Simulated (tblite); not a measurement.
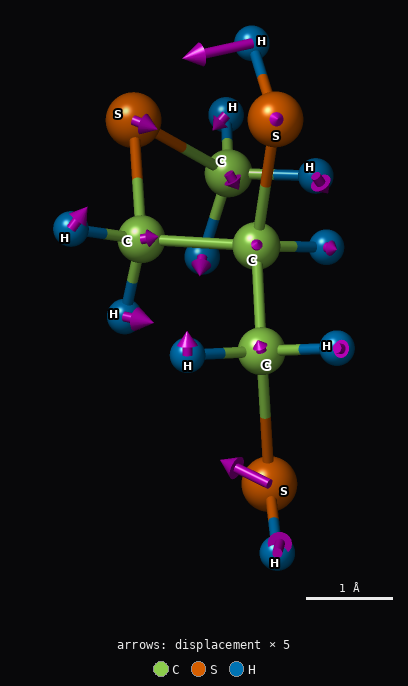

This is a relaxation of C4H10S3. The starting structure is drawn; purple arrows show the displacements, magnified 5 times. The two geometries are superimposed by the best rigid fit.

A ball-and-stick model, seen from a free direction.

The calculation used GFN2-xTB geometry optimisation, gas phase in tblite. 

What did the optimiser do to the structure, and how much energy did it gain?

The energy falls by 0.079 eV in 56 geometry steps. An H atom moves most after the best rigid fit: 0.18 Å. By element the largest moves are H 0.18 Å, S 0.14 Å, C 0.05 Å. Near-neighbour distances that change, for instance: C–C 1.551 → 1.520 Å, C–S 1.849 → 1.820 Å, C–C 1.533 → 1.518 Å, C–S 1.800 → 1.814 Å. Among the angles between lasting bonds that change: H–C–H 106.7° → 109.8°, C–C–S 112.9° → 109.8°, H–C–H 106.9° → 109.2°. Cost: 0.65 s on 1 thread of Arm Neoverse N1, on a shared host.
